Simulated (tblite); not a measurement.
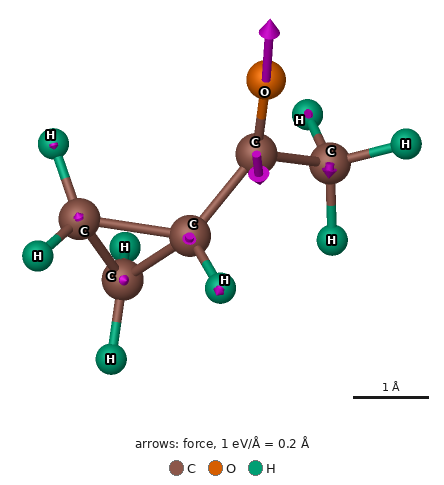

Starting geometry of C5H8O (charge −1, multiplicity 2) with the computed forces as purple arrows. The picture is a ball-and-stick view, seen from a free direction.

Computed with GFN2-xTB geometry optimisation, gas phase in tblite 0.8.0. 

**Is this structure relaxed? If not, where do the atoms go?**

It isn't relaxed: the largest force vector, on the O atom, is 5.31 eV/Å. The final displacements have little in common with the starting forces (cosine between the two patterns −0.18). The atom that moves furthest after the best rigid fit is the O atom (1.81 Å). Largest moves by element: O 1.81 Å, H 1.04 Å, C 0.61 Å. Some distances before and after: C–O 1.244 → 1.306 Å, C–C 1.501 → 1.540 Å, C–C 1.517 → 1.535 Å, C–C 1.492 → 1.509 Å. Bond angles that change, for instance: C–C–C 119.3° → 125.4°, C–C–C 119.9° → 125.6°, C–C–O 116.4° → 120.7°. Groups turn about C–C by about 80°, C–C by about 55°. After 123 geometry steps the energy has fallen by 0.612 eV. Cost: 0.43 s on 1 thread of Arm Neoverse V2, on a shared host.
